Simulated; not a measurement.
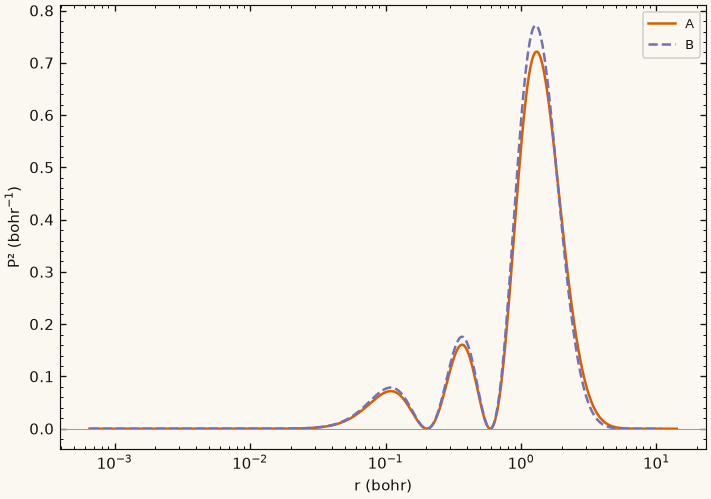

Two charge states of iridium were computed: Ir in [Xe] 4f14 5d6 6s2 6p1 (open shells shared over both j by 2j + 1); Ir⁺ in [Xe] 4f14 5d5 6s2 6p1 (open shells shared over both j by 2j + 1). Theory: Dirac Kohn-Sham, LDA (Slater exchange, Perdew-Wang correlation), spin-unpolarised, spherical densities, finite nucleus (computed with the in-house radial solver).

The plot shows P² of the 5d5/2 orbital in both runs (large components where relativistic).

Question: Which curve belongs to which run?

Answer: A is Ir in [Xe] 4f14 5d6 6s2 6p1 (open shells shared over both j by 2j + 1) (⟨r⟩ = 1.67 bohr, eigenvalue −10.4 eV); B is Ir⁺ in [Xe] 4f14 5d5 6s2 6p1 (open shells shared over both j by 2j + 1) (⟨r⟩ = 1.59 bohr, eigenvalue −20.9 eV). Fewer electrons screen less, so the orbital shrinks.

Of two timed runs behind this, the shorter needed 0.24 s of wall time and the longer 0.25 s, on one thread of Arm Neoverse N1. The hosts were shared with other jobs, which can slow a run.
